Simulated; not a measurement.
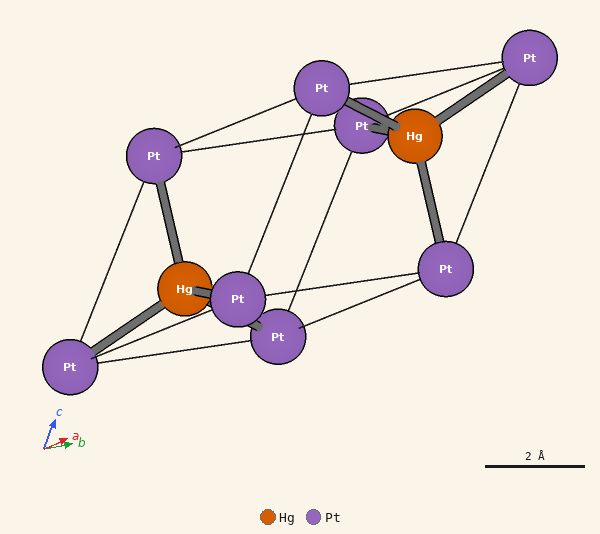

Figure 1. The starting structure (ball-and-stick view of the reduced cell, seen at an oblique angle). Near neighbours in the crystal (not all of them lie inside the picture): Hg has 4 Pt at 2.82 Å; Pt has 8 Hg at 2.82 Å.

## Hg$_{2}$Pt: geometry relaxation (part 1 of 2)

Hg$_{2}$Pt (3 atoms in the cell), computed with DFT PBE, scalar-relativistic, plane waves, PAW, no spin polarisation.

The structure was made by a generator, so it may or may not be a known phase.

## Output
```
Engine: dft, aarch64-unknown-linux-gnu
Pseudopotentials: kind: paw
Pseudopotential: Hg, paw, valence charge 20, recommended cutoff 420 eV (normal), Hg.paw
Pseudopotential: Pt, paw, valence charge 18, recommended cutoff 420 eV (normal), Pt.paw
Functional definition: PBE
  parameter kappa = 0.804
  parameter beta = 0.06672455060314922
  exchange = pbe_x(kappa = kappa, mu = beta*pi^2/3)
  correlation = pbe_c(beta = beta)
Crystal: 3 atoms, lattice volume = 68.989 Å³
Basis set: ecut = 420 eV, 1363 PW (Γ), exchange–correlation on 64×64×64 points (8 copies of the dense FFT grid, shifted against one another)
Bands: 35, of which v1, the nominal top of the filled ones, is band 29 counted from 1 (28 counted from 0)
Symmetry: 12 space group operations
Space group: R-3m (ITA 166), of the structure as read, at distance tolerance 4.1e-5 Å
k-points: 189 of 1728
Non-local potential: Hg, projectors of the file, l = 0: 3, l = 1: 2, l = 2: 2, l = 3: 1
Non-local potential: Pt, projectors of the file, l = 0: 3, l = 1: 2, l = 2: 2, l = 3: 1
PAW form: soft (Blöchl's): semilocal exchange-correlation on the pseudo side does not see the compensation charge
PAW one-centre angular grid: Hg, 590 points (default); XC on 64 Gauss nodes
PAW one-centre angular grid: Pt, 590 points (default); XC on 64 Gauss nodes
Initial density: superposition of atomic densities (neutral atoms: chi_scale 0, normalization atom), corrected by the library's trained network
Initial wavefunctions: pseudopotential atomic-orbital guess
Functional: x = pbe(κ = 0.804, μ = 0.2195149727645171), c = pbe(β = 0.06672455060314922)
SCF iter   1: F=—  HF=-40149.780574 eV  |F-HF|=—  |Δ(HF+E_count)|=         —  Δρ=1.87e-3  dr2=3.26e-3  ethr=1.77e-3  ⟨swp⟩=5.8  Hψ=23344  notcnv=0  defer=5
preconditioner: auto → Kerker (q_TF=auto, 2.651 Å⁻¹)  [metal: Δε(μ)=0.021 eV  Ē_g=10.508 eV  σ=0.100 eV  W_gap=0.12  n_scr=14 (ndim 8)  ℏωp=26.1 eV  f_vac=0.083  D(μ)=0.92/eV (n_scr^D=0)]
SCF iter   2: F=—  HF=-40149.782989 eV  |F-HF|=—  |Δ(HF+E_count)|=   2.41e-3  Δρ=8.29e-4  dr2=3.15e-4  ethr=5.63e-6  ⟨swp⟩=2.2  Hψ=11496  notcnv=0  defer=5
SCF iter   3: F=—  HF=-40149.783763 eV  |F-HF|=—  |Δ(HF+E_count)|=   7.74e-4  Δρ=4.11e-4  dr2=6.67e-5  ethr=5.43e-7  ⟨swp⟩=2.0  Hψ=9421  notcnv=0  defer=5
SCF iter   4: F=—  HF=-40149.784218 eV  |F-HF|=—  |Δ(HF+E_count)|=   4.55e-4  Δρ=8.64e-5  dr2=5.16e-6  ethr=1.15e-7  ⟨swp⟩=2.1  Hψ=9517  notcnv=0  defer=5
SCF iter   5: F=—  HF=-40149.784266 eV  |F-HF|=—  |Δ(HF+E_count)|=   4.77e-5  Δρ=3.13e-5  dr2=9.24e-7  ethr=8.90e-9  ⟨swp⟩=2.3  Hψ=9584  notcnv=0  defer=5
SCF iter   6: F=—  HF=-40149.784268 eV  |F-HF|=—  |Δ(HF+E_count)|=   1.49e-6  Δρ=1.40e-5  dr2=2.97e-7  ethr=1.59e-9  ⟨swp⟩=2.0  Hψ=9438  notcnv=0  defer=5
SCF iter   7: F=-40149.784268 eV  HF=-40149.784268 eV  |F-HF|=1.43e-8  |Δ(HF+E_count)|=   4.08e-7  Δρ=5.85e-6  dr2=5.40e-8  ethr=1.72e-10  ⟨swp⟩=13.1  Hψ=45095  notcnv=0
SCF 1 converged in 7 iterations: F = -40149.784268 eV  dr2 = 5.40e-8
  greatest PAW one-centre occupation: 1.000 electrons in one spin orbital (limit 2), on the Hg atom at site 1 (counted from 0), in its partial waves of l = 0
relax step   1: F+E_penalty+E_count = -40149.78426794 eV  Δ(F+E_penalty+E_count) = +0.000e0 eV  max|allowed force component| = 1.218e-2 eV/Å  Δτ_max = 0.0000 Å  P = +0.109 GPa  Ω = 68.989 Å³  (7 SCF iters, dr2 threshold 1.00e-7 eV, accepted)
Crystal: 3 atoms, lattice volume = 69.173 Å³
Initial density: handed on by an earlier stage of this run
Initial wavefunctions: those handed on with the density
iter 1 solved again at ethr=1.81e-7 eV; its pass at ethr=3.10e-3 eV (dr2=1.05e-4 eV) is discarded
SCF iter   1: F=—  HF=-40149.784487 eV  |F-HF|=—  |Δ(HF+E_count)|=         —  Δρ=4.37e-4  dr2=4.58e-5  ethr=1.81e-7  ⟨swp⟩=3.0  Hψ=30101  notcnv=0
preconditioner: auto → Kerker (q_TF=auto, 2.649 Å⁻¹)  [metal: Δε(μ)=0.015 eV  Ē_g=10.479 eV  σ=0.100 eV  W_gap=0.08  n_scr=14 (ndim 8)  ℏωp=26.0 eV  f_vac=0.083  D(μ)=0.92/eV (n_scr^D=0)]
SCF iter   2: F=—  HF=-40149.784480 eV  |F-HF|=—  |Δ(HF+E_count)|=   6.91e-6  Δρ=2.39e-4  dr2=1.47e-5  ethr=7.89e-8  ⟨swp⟩=1.0  Hψ=6615  notcnv=0
SCF iter   3: F=—  HF=-40149.784479 eV  |F-HF|=—  |Δ(HF+E_count)|=   6.93e-7  Δρ=4.86e-5  dr2=2.32e-6  ethr=2.54e-8  ⟨swp⟩=1.9  Hψ=9494  notcnv=0
SCF iter   4: F=—  HF=-40149.784479 eV  |F-HF|=—  |Δ(HF+E_count)|=   2.62e-7  Δρ=1.83e-5  dr2=2.89e-7  ethr=4.01e-9  ⟨swp⟩=2.2  Hψ=7918  notcnv=0
SCF iter   5: F=-40149.784479 eV  HF=-40149.784479 eV  |F-HF|=1.38e-8  |Δ(HF+E_count)|=   3.50e-8  Δρ=5.10e-6  dr2=1.60e-8  ethr=1.16e-10  ⟨swp⟩=8.6  Hψ=38370  notcnv=0
SCF 2 converged in 5 iterations: F = -40149.784479 eV  dr2 = 1.60e-8
relax step   2: F+E_penalty+E_count = -40149.78447926 eV  Δ(F+E_penalty+E_count) = -2.113e-4 eV  max|allowed force component| = 2.677e-3 eV/Å  Δτ_max = 0.0065 Å  P = -0.105 GPa  Ω = 69.173 Å³  energy of the carried Pulay correction = -5.971e-5 eV  (5 SCF iters, dr2 threshold 6.72e-8 eV, accepted)
Crystal: 3 atoms, lattice volume = 69.136 Å³
iter 1 solved again at ethr=3.95e-7 eV; its pass at ethr=3.10e-3 eV (dr2=2.29e-4 eV) is discarded
SCF iter   1: F=—  HF=-40149.784733 eV  |F-HF|=—  |Δ(HF+E_count)|=         —  Δρ=5.71e-4  dr2=6.21e-5  ethr=3.95e-7  ⟨swp⟩=2.9  Hψ=29669  notcnv=0
preconditioner: auto → Kerker (q_TF=auto, 2.650 Å⁻¹)  [metal: Δε(μ)=0.009 eV  Ē_g=10.480 eV  σ=0.100 eV  W_gap=0.05  n_scr=14 (ndim 8)  ℏωp=26.0 eV  f_vac=0.083  D(μ)=0.92/eV (n_scr^D=0)]
SCF iter   2: F=—  HF=-40149.784731 eV  |F-HF|=—  |Δ(HF+E_count)|=   2.53e-6  Δρ=3.19e-4  dr2=2.60e-5  ethr=1.07e-7  ⟨swp⟩=1.0  Hψ=6615  notcnv=0
SCF iter   3: F=—  HF=-40149.784729 eV  |F-HF|=—  |Δ(HF+E_count)|=   1.83e-6  Δρ=4.04e-5  dr2=1.63e-6  ethr=4.48e-8  ⟨swp⟩=2.3  Hψ=9631  notcnv=0
SCF iter   4: F=—  HF=-40149.784729 eV  |F-HF|=—  |Δ(HF+E_count)|=   5.00e-8  Δρ=2.00e-5  dr2=3.54e-7  ethr=2.81e-9  ⟨swp⟩=2.5  Hψ=9906  notcnv=0
SCF iter   5: F=-40149.784729 eV  HF=-40149.784729 eV  |F-HF|=2.21e-8  |Δ(HF+E_count)|=   4.14e-8  Δρ=5.04e-6  dr2=1.43e-8  ethr=2.19e-10  ⟨swp⟩=9.0  Hψ=39996  notcnv=0
SCF 3 converged in 5 iterations: F = -40149.784729 eV  dr2 = 1.43e-8
relax step   3: F+E_penalty+E_count = -40149.78472883 eV  Δ(F+E_penalty+E_count) = -2.496e-4 eV  max|allowed force component| = 5.707e-3 eV/Å  Δτ_max = 0.0088 Å  P = -0.059 GPa  Ω = 69.136 Å³  energy of the carried Pulay correction = -4.777e-5 eV  (5 SCF iters, dr2 threshold 1.27e-7 eV, accepted)
Crystal: 3 atoms, lattice volume = 69.086 Å³
iter 1 solved again at ethr=1.78e-7 eV; its pass at ethr=3.10e-3 eV (dr2=1.03e-4 eV) is discarded
SCF iter   1: F=—  HF=-40149.784814 eV  |F-HF|=—  |Δ(HF+E_count)|=         —  Δρ=2.73e-4  dr2=1.81e-5  ethr=1.78e-7  ⟨swp⟩=3.0  Hψ=29357  notcnv=0
preconditioner: auto → Kerker (q_TF=auto, 2.650 Å⁻¹)  [metal: Δε(μ)=0.009 eV  Ē_g=10.488 eV  σ=0.100 eV  W_gap=0.05  n_scr=14 (ndim 8)  ℏωp=26.0 eV  f_vac=0.083  D(μ)=0.92/eV (n_scr^D=0)]
SCF iter   2: F=—  HF=-40149.784815 eV  |F-HF|=—  |Δ(HF+E_count)|=   2.70e-7  Δρ=1.53e-4  dr2=7.22e-6  ethr=3.12e-8  ⟨swp⟩=1.4  Hψ=6739  notcnv=0
SCF iter   3: F=—  HF=-40149.784814 eV  |F-HF|=—  |Δ(HF+E_count)|=   7.20e-7  Δρ=2.44e-5  dr2=7.20e-7  ethr=1.24e-8  ⟨swp⟩=2.4  Hψ=9673  notcnv=0
SCF iter   4: F=—  HF=-40149.784814 eV  |F-HF|=—  |Δ(HF+E_count)|=   7.79e-8  Δρ=1.32e-5  dr2=1.23e-7  ethr=1.24e-9  ⟨swp⟩=2.3  Hψ=8581  notcnv=0
SCF iter   5: F=-40149.784814 eV  HF=-40149.784814 eV  |F-HF|=6.56e-9  |Δ(HF+E_count)|=   2.66e-8  Δρ=3.08e-6  dr2=4.99e-9  ethr=1.04e-10  ⟨swp⟩=7.8  Hψ=36772  notcnv=0
SCF 4 converged in 5 iterations: F = -40149.784814 eV  dr2 = 4.99e-9
relax step   4: F+E_penalty+E_count = -40149.78481376 eV  Δ(F+E_penalty+E_count) = -8.493e-5 eV  max|allowed force component| = 2.203e-4 eV/Å  Δτ_max = 0.0036 Å  P = +0.001 GPa  Ω = 69.086 Å³  energy of the carried Pulay correction = -3.152e-5 eV  (5 SCF iters, dr2 threshold 6.05e-8 eV, accepted)
Initial wavefunctions: pseudopotential atomic-orbital guess (no wavefunctions were taken with the density)
iter 1 solved again at ethr=5.26e-8 eV; its pass at ethr=3.10e-3 eV (dr2=3.05e-5 eV) is discarded
SCF iter   1: F=—  HF=-40149.784490 eV  |F-HF|=—  |Δ(HF+E_count)|=         —  Δρ=1.66e-4  dr2=4.48e-7  ethr=5.26e-8  ⟨swp⟩=3.4  Hψ=39955  notcnv=0
preconditioner: auto → Kerker (q_TF=auto, 2.650 Å⁻¹)  [metal: Δε(μ)=0.008 eV  Ē_g=10.489 eV  σ=0.100 eV  W_gap=0.05  n_scr=14 (ndim 8)  ℏωp=26.0 eV  f_vac=0.083  D(μ)=0.92/eV (n_scr^D=0)]
SCF iter   2: F=—  HF=-40149.784753 eV  |F-HF|=—  |Δ(HF+E_count)|=   2.63e-4  Δρ=8.45e-5  dr2=1.14e-7  ethr=7.72e-10  ⟨swp⟩=2.0  Hψ=9648  notcnv=0
SCF iter   3: F=—  HF=-40149.784844 eV  |F-HF|=—  |Δ(HF+E_count)|=   9.12e-5  Δρ=3.28e-6  dr2=4.13e-9  ethr=1.97e-10  ⟨swp⟩=2.0  Hψ=9514  notcnv=0
SCF iter   4: F=—  HF=-40149.784844 eV  |F-HF|=—  |Δ(HF+E_count)|=   7.12e-8  Δρ=7.61e-7  dr2=4.58e-10  ethr=7.11e-12  ⟨swp⟩=2.0  Hψ=7577  notcnv=0
SCF iter   5: F=—  HF=-40149.784844 eV  |F-HF|=—  |Δ(HF+E_count)|=  8.00e-10  Δρ=3.39e-7  dr2=1.67e-10  ethr=1.00e-12  ⟨swp⟩=2.0  Hψ=9280  notcnv=0
SCF iter   6: F=—  HF=-40149.784844 eV  |F-HF|=—  |Δ(HF+E_count)|=  1.24e-10  Δρ=1.71e-7  dr2=4.62e-11  ethr=1.00e-12  ⟨swp⟩=1.9  Hψ=7092  notcnv=0
SCF iter   7: F=-40149.784844 eV  HF=-40149.784844 eV  |F-HF|=1.46e-11  |Δ(HF+E_count)|=  2.91e-11  Δρ=7.39e-8  dr2=8.49e-12  ethr=1.00e-12  ⟨swp⟩=5.1  Hψ=25472  notcnv=0
SCF 5 converged in 7 iterations: F = -40149.784844 eV  dr2 = 8.49e-12
relax step   5: F+E_penalty+E_count = -40149.78484445 eV  Δ(F+E_penalty+E_count) = -3.069e-5 eV  max|allowed force component| = 2.640e-4 eV/Å  Δτ_max = 0.0000 Å  P = +0.000 GPa  Ω = 69.086 Å³  stress off target by 6.65e-3 GPa  SCF on the basis re-selected at this cell (its energy is not comparable with the rows above)  (7 SCF iters)
```

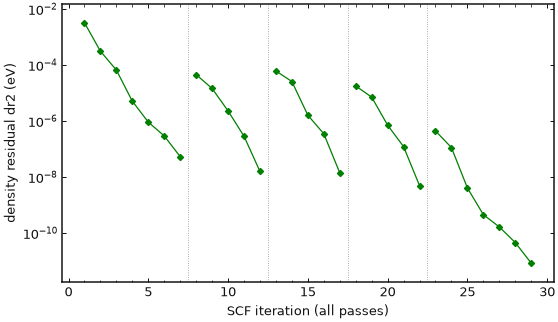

Figure 2. Convergence of the self-consistent field: density residual dr2 against the SCF iteration. The dotted lines part the SCF passes of the relaxation: geometry steps, rejected trials and re-solves on a re-selected basis. The 5 passes take 5 to 7 iterations each, 29 in all.

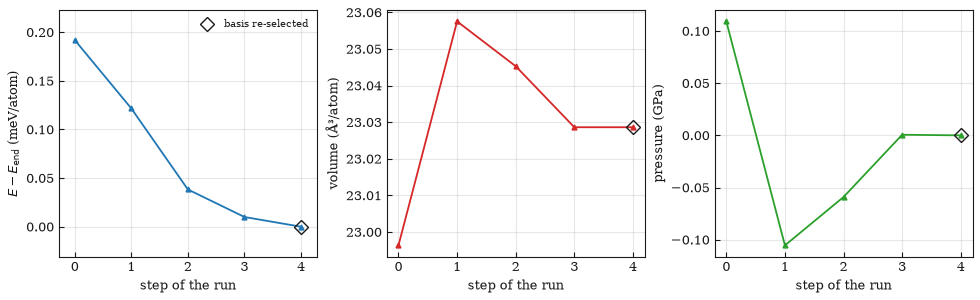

Figure 3. Progress of the relaxation, step by step (the first geometry is step 0 here and step 1 in the log).

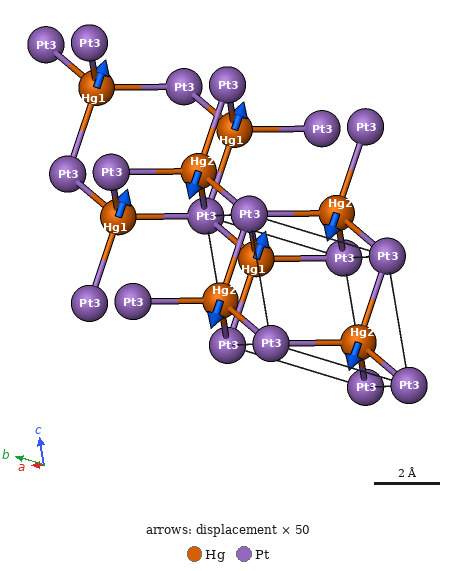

Figure 4. The starting structure with the displacements (without the part carried along by the change of the cell) as blue arrows, magnified 50 times (ball-and-stick view of the reduced cell, repeated 1 × 2 × 2, seen at an oblique angle). The largest moves relative to the cell, 0.019 Å, are those of Hg1 and Hg2. Pt stays in place. The volume changes by +0.1 %, with a = b 4.584 → 4.605 Å (+0.5 %), c 4.623 → 4.607 Å (−0.4 %), α 60.3° → 60.0°, β 60.3° → 60.0°. The space group (tolerance 0.01 Å) goes from R-3m (No. 166) to Fm-3m (No. 225). The energy falls by 0.2 meV per atom in 3 geometry steps. The largest force component goes from 0.012 to 0.00026 eV/Å. The pressure goes from 0.11 to 0.00 GPa. A last SCF at the same geometry on a re-selected plane-wave basis shifts the energy by next to nothing (0.0 meV per atom). (Atoms are counted from 1 in the order of the input.)

Run time: the PBE cell relaxation behind this (3 atoms in its input) needed 2.1 min of wall time on one thread of Arm Neoverse V1, with a peak memory of 0.59 GiB. The command was `dft run input.yaml --threads 1 --pin off --max-ram 2560MiB --backend cpu --events-out ev --progress --plain --runs-dir out`. The host was shared, and the program was a development build.
